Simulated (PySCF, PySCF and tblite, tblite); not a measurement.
# C5H11N: a scan of pseudorotation, part 4 of 4

PySCF and tblite. Atoms count from 0. Earlier steps stand in the parts before.

## Step 18: Couplings, coordinate held at 288: B3LYP/6-31G*+pcJ-1

What the job is given:

```
{"job": {"kind": "j", "xc": "B3LYP", "basis": {"default": "6-31G*", "H": "pcJ-1"}, "nuclei": ["H"], "every": 4, "pop": false}, "charge": 0, "multiplicity": 1}
C      1.955588     0.571482     0.028264
C      0.440678     0.543714     0.145962
C     -0.269444    -0.037783    -1.078142
C     -1.640853    -0.432104    -0.527224
N     -1.416121    -0.805411     0.871200
C     -0.070258    -0.385872     1.256343
H      2.401889     0.938394     0.949979
H      2.262692     1.223302    -0.786559
H      2.339878    -0.427831    -0.165284
H      0.072071     1.560020     0.326288
H      0.265991    -0.923119    -1.422119
H     -0.347542     0.668865    -1.902396
H     -2.340661     0.408600    -0.618715
H     -2.068744    -1.284927    -1.062576
H     -2.120227    -0.393635     1.470175
H      0.564311    -1.279986     1.302891
H     -0.056825     0.087273     2.239742
```

The log of the run:

```text
coarse grid: 13312 points
cycle   1  E = -251.8943840165  dE =  5.913e-01  |g| = 4.781e-01  |ddm| = 3.295e+00
cycle   2  E = -251.8679676103  dE =  2.642e-02  |g| = 5.894e-01  |ddm| = 1.099e+00
cycle   3  E = -251.9564441804  dE = -8.848e-02  |g| = 5.049e-02  |ddm| = 6.165e-01
cycle   4  E = -251.9568913135  dE = -4.471e-04  |g| = 2.099e-02  |ddm| = 5.898e-02
cycle   5  E = -251.9569843268  dE = -9.301e-05  |g| = 6.481e-03  |ddm| = 2.216e-02
cycle   6  E = -251.9569937353  dE = -9.408e-06  |g| = 1.259e-03  |ddm| = 6.836e-03
final grid: 126128 points
cycle   7  E = -251.9109937284  dE = -4.476e-05  |g| = 7.703e-03  |ddm| = 2.737e-02
cycle   8  E = -251.9109846178  dE =  9.111e-06  |g| = 9.740e-03  |ddm| = 1.641e-02
cycle   9  E = -251.9110093935  dE = -2.478e-05  |g| = 5.068e-04  |ddm| = 9.651e-03
cycle  10  E = -251.9110094441  dE = -5.062e-08  |g| = 2.008e-04  |ddm| = 6.720e-04
cycle  11  E = -251.9110094532  dE = -9.130e-09  |g| = 4.793e-05  |ddm| = 1.892e-04
cycle  12  E = -251.9110094537  dE = -4.736e-10  |g| = 1.354e-05  |ddm| = 4.838e-05
converged SCF energy = -251.9110094537

Indirect spin-spin couplings (Hz)
  i      j    bonds     total        FC       PSO       DSO        SD
  6 H    7 H    2    -13.939   -13.438     2.148    -2.649         -
  6 H    8 H    2    -13.489   -13.009     2.063    -2.543         -
  6 H    9 H    3      3.378     3.451     0.245    -0.318         -
  6 H   10 H    4     -0.406     0.040     1.036    -1.482         -
  6 H   11 H    4     -1.053    -0.583     1.075    -1.545         -
  6 H   12 H    5     -0.369    -0.043     0.816    -1.142         -
  6 H   13 H    5      0.161     0.557     0.974    -1.369         -
  6 H   14 H    5     -0.319     0.002     0.772    -1.092         -
  6 H   15 H    4     -0.152    -0.204    -0.074     0.126         -
  7 H    8 H    2    -13.469   -12.982     2.070    -2.558         -
  7 H    9 H    3      3.512     3.566     0.217    -0.272         -
  7 H   10 H    4     -0.279    -0.238     0.072    -0.113         -
  7 H   12 H    5     -0.212     0.026     0.609    -0.847         -
  7 H   15 H    4     -0.490    -0.049     1.058    -1.498         -
  7 H   16 H    4     -1.037    -0.584     1.062    -1.515         -
  8 H    9 H    3     12.027    12.919     1.858    -2.750         -
  8 H   10 H    4      0.215    -0.312    -1.197     1.724         -
  8 H   11 H    4     -0.480    -0.199     0.623    -0.904         -
  8 H   12 H    5     -0.205     0.175     0.933    -1.313         -
  8 H   13 H    5     -0.249    -0.038     0.511    -0.723         -
  8 H   14 H    5     -0.239     0.201     1.067    -1.507         -
  8 H   15 H    4      0.232    -0.311    -1.206     1.749         -
  8 H   16 H    4     -0.497    -0.191     0.692    -0.998         -
  9 H   10 H    3     11.381    12.260     1.774    -2.652         -
  9 H   11 H    3      6.500     6.393    -0.055     0.162         -
  9 H   13 H    4     -1.007    -0.420     1.297    -1.884         -
  9 H   14 H    4     -0.315    -0.148     0.146    -0.313         -
  9 H   15 H    3     10.345    11.202     1.722    -2.579         -
  9 H   16 H    3      7.743     7.596    -0.147     0.294         -
 10 H   11 H    2    -12.360   -12.040     1.806    -2.126         -
 10 H   12 H    3     11.299    12.166     1.688    -2.555         -
 10 H   13 H    3      9.256     9.130    -0.171     0.298         -
 10 H   14 H    4     -1.414    -0.682     1.704    -2.435         -
 10 H   16 H    4     -0.941    -0.321     1.306    -1.926         -
 11 H   12 H    3      7.524     7.381    -0.128     0.271         -
 11 H   13 H    3      0.115     0.499     0.855    -1.239         -
 11 H   14 H    4      0.279     0.877     1.324    -1.922         -
 11 H   15 H    4     -0.912    -0.325     1.300    -1.887         -
 11 H   16 H    4      0.567     1.139     1.330    -1.902         -
 12 H   13 H    2     -9.384    -9.014     1.758    -2.127         -
 12 H   14 H    3     11.927    11.693    -0.195     0.429         -
 12 H   15 H    4     -0.404     0.276     1.489    -2.170         -
 12 H   16 H    4     -0.840    -0.429     0.822    -1.233         -
 13 H   14 H    3      1.192     1.851     1.499    -2.158         -
 13 H   15 H    4     -0.676    -0.328     0.647    -0.995         -
 13 H   16 H    4     -0.910    -0.248     1.483    -2.145         -
 14 H   15 H    3      7.511     8.425     1.983    -2.897         -
 14 H   16 H    3     10.263    10.007    -0.140     0.397         -
 15 H   16 H    2    -11.522   -11.199     1.631    -1.954         -
```

Run time: 18 s. Hardware: 1 thread of Intel Xeon 6975P-C, shared host; peak memory 0.86 GiB.

This run: HOMO -5.58 eV, LUMO 1.11 eV; dipole 1.31 D.

## Step 19: The scan in numbers

What the job is given:

```
{"job": {"smiles": "CC1CCNC1", "charge": 0, "mult": 1, "motion": "pseudorotation", "what": "5-membered ring", "atoms": [1, 2, 3, 4, 5], "ring": [1, 2, 3, 4, 5], "study": "scan", "drives": [{"terms": [["phase", [1, 2, 3, 4, 5], 1]], "values": [0, 18, 36, 54, 72, 90, 108, 126, 144, 162, 180, 198, 216, 234, 252, 270, 288, 306, 324, 342], "periodic": true}], "seed": 979, "jobs": [{"kind": "nmr", "xc": "PBE0", "basis": "pcSseg-1", "every": 2}, {"kind": "j", "xc": "B3LYP", "basis": {"default": "6-31G*", "H": "pcJ-1"}, "nuclei": ["H"], "every": 4}], "xc": "PBE0", "basis": "pcSseg-1", "kind": "scan"}, "charge": 0, "multiplicity": 1}
C      1.935014     0.282528    -0.014768
C      0.465413     0.611199     0.208028
C     -0.416536     0.319612    -1.023898
C     -1.437343    -0.722890    -0.522474
N     -1.536988    -0.543603     0.917368
C     -0.169700    -0.260388     1.320720
H      2.501305     0.443390     0.900422
H      2.354614     0.916005    -0.793561
H      2.051335    -0.757177    -0.313711
H      0.381136     1.667046     0.483632
H      0.168696    -0.064960    -1.857096
H     -0.928988     1.222620    -1.357690
H     -2.414034    -0.630580    -0.996178
H     -1.058051    -1.733689    -0.700090
H     -2.119852     0.266353     1.113852
H      0.359199    -1.216802     1.381801
H     -0.142219     0.213367     2.301316
```

The log of the run:

```text
coordinate    xTB      DFT (kcal/mol)
     0.00    1.324    0.118
    18.00    1.290        -
    36.00    1.329    0.000
    54.00    1.440        -
    71.90    1.593    0.599
    89.90    1.819        -
   108.00    1.953    1.292
   126.10    1.732        -
   144.20    1.163    0.869
   162.20    0.477        -
   180.10    0.083    0.235
   198.00    0.000        -
   215.90    0.130    0.095
   233.90    0.459        -
   251.90    0.925    0.360
   269.90    1.332        -
   288.00    1.534    0.645
   306.00    1.527        -
   324.00    1.452    0.355
   342.00    1.383        -
```

Shieldings (ppm) of atoms that vary much, hydrogens weighed ten times:

| coordinate (°) | DFT energy (kcal/mol) | N4 | H8 | H15 | H13 | C1 |
| --- | --- | --- | --- | --- | --- | --- |
| 0.0 | 0.12 | 210.9 | 30.71 | 28.96 | 28.45 | 152.7 |
| 36.0 | 0.00 | 212.7 | 30.14 | 28.91 | 28.31 | 151.4 |
| 71.9 | 0.60 | 224.9 | 30.12 | 28.79 | 28.29 | 149.5 |
| 108.0 | 1.29 | 229.7 | 30.42 | 28.75 | 28.42 | 149.3 |
| 144.2 | 0.87 | 213.8 | 30.72 | 29.01 | 28.92 | 151.2 |
| 180.1 | 0.23 | 197.6 | 30.99 | 29.45 | 29.12 | 150.9 |
| 215.9 | 0.10 | 199.6 | 31.08 | 29.63 | 28.75 | 146.6 |
| 251.9 | 0.36 | 213.5 | 31.14 | 29.52 | 28.40 | 145.4 |
| 288.0 | 0.65 | 226.1 | 31.12 | 29.08 | 28.31 | 147.8 |
| 324.0 | 0.35 | 220.3 | 31.00 | 28.93 | 28.45 | 149.8 |

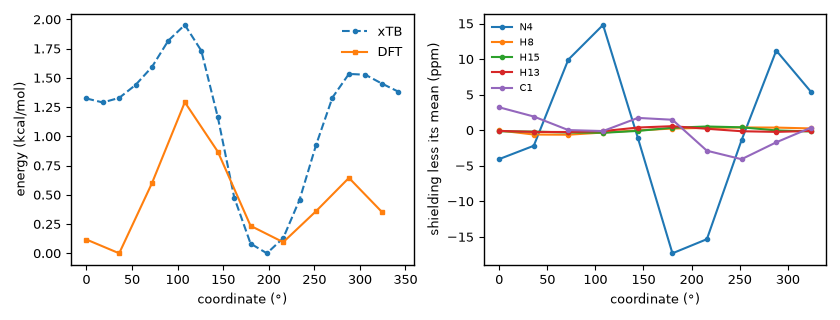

Energy and shieldings along the coordinate.

Couplings (Hz) that vary most among those listed at every point:

| coordinate (°) | H14–H15 | H13–H14 | H11–H13 | H9–H10 | H10–H12 | H9–H15 |
| --- | --- | --- | --- | --- | --- | --- |
| 0.0 | -0.4 | 0.1 | 0.1 | 7.5 | 11.0 | 1.9 |
| 71.9 | -0.4 | 0.6 | 8.8 | 0.1 | 1.4 | 0.1 |
| 144.2 | 8.4 | 13.7 | 12.3 | 0.1 | 0.1 | 2.0 |
| 215.9 | 14.5 | 13.4 | 7.8 | 7.0 | 2.2 | 9.9 |
| 288.0 | 7.5 | 1.2 | 0.1 | 11.4 | 11.3 | 10.3 |

## Step 20: Outcome

The summary covers parts 1 to 4.

| quantity | value |
| --- | --- |
| energy range along the scan | DFT 1.29, xTB 1.95 kcal/mol |
| range of σ(N4) | 197.6 to 229.7 ppm |

What this shows: The coupling H14–H15 swings from -0.4 to 14.5 Hz along the coordinate. The DFT energy changes by 1.29 kcal/mol over the points computed, against kT of 0.59 kcal/mol at 298 K.
